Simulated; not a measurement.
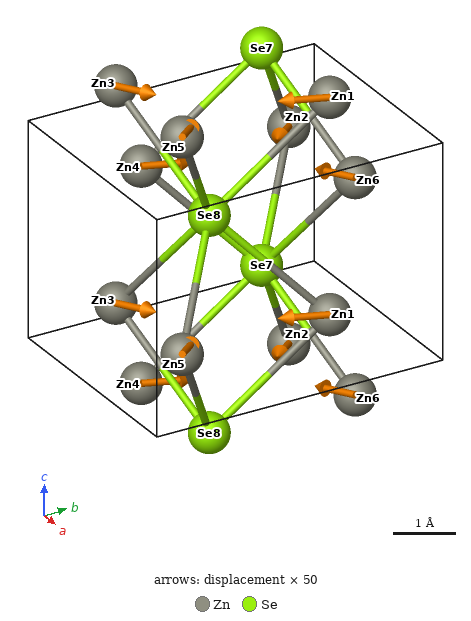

A relaxation of solid Zn$_{3}$Se (a generated structure, set up in P6_3/mmc). The starting structure is drawn; orange arrows show the displacements (the part carried along by the change of the cell is left out), magnified 50 times.

A ball-and-stick model of the cell of the calculation, seen slightly off an axis.

Method: DFT PBE, scalar-relativistic, plane waves, PAW.

The input:
```yaml
crystal:
  lattice:
    - [6.9445378393, 0.0, 0.0]
    - [-3.4722689196, 6.0141461863, 0.0]
    - [0.0, 0.0, 3.6678490334]
  atoms:
    - { symbol: Zn, position: [0.838724622, 0.6774492441, 0.25] }
    - { symbol: Zn, position: [0.161275378, 0.838724622, 0.75] }
    - { symbol: Zn, position: [0.3225507559, 0.161275378, 0.25] }
    - { symbol: Zn, position: [0.161275378, 0.3225507559, 0.75] }
    - { symbol: Zn, position: [0.838724622, 0.161275378, 0.25] }
    - { symbol: Zn, position: [0.6774492441, 0.838724622, 0.75] }
    - { symbol: Se, position: [0.3333333333, 0.6666666667, 0.25] }
    - { symbol: Se, position: [0.6666666667, 0.3333333333, 0.75] }
basis:
  ecutwfc: 420
kpoints:
  mp_grid: { grid: [6, 6, 10] }
hamiltonian:
  xc: pbe
scf:
  occupations: { method: gaussian, width: 0.1 }
output:
  forces: true
  stress: true
  eigenvalues: true
  write_density: true
  write_potential: true
  elf: true
  volumetric_format: npy
relax:
  adjacent_minimum: "off"
  f_tol: 0.01
  max_steps: 80
  cell: { stress_tol: 0.05 }
```

Command:
```bash
dft run input.yaml --threads 1 --pin off --max-ram 2560MiB --backend cpu --events-out ev --progress --plain --runs-dir out
```

Which element moves most?

Zinc: up to 0.018 Å, against 0.000 Å for selenium.

What happened in the run?

The largest moves relative to the cell, 0.018 Å, are those of Zn1, Zn2, Zn3, Zn4, Zn5 and Zn6. Zn3 goes along [2 1 0]. Se stays in place. The drawn cell changes as follows: a = b 6.945 → 7.040 Å (+1.4 %), c 3.668 → 3.597 Å (−1.9 %); the volume changes by +0.8 %. Some distances before and after: Zn1–Se8 2.765 → 2.750 Å. The space group stays P6_3/mmc (No. 194). Over 2 accepted moves (4 points after the start) the energy falls by 1.8 meV per atom. Largest force component: 0.019 eV/Å at the start, 0.0018 eV/Å at the end. Pressure: 0.00 GPa at the start and −0.02 GPa at the end. The line search rejected the trial step at point 2 of the run, counted from 0. The SCF was repeated once at an unchanged geometry on a basis and grid sized afresh for the cell, which shifted the energy by 0.1 meV per atom at most.

Limits of the set-up: without a dispersion correction the spacing of layers or molecules that only dispersion holds together is unreliable.

The PBE cell relaxation behind this (8 atoms in its input) needed 3.3 min of wall time on one thread of Arm Neoverse V2, with a peak memory of 0.61 GiB. The host was shared with other jobs. The program was a development build.
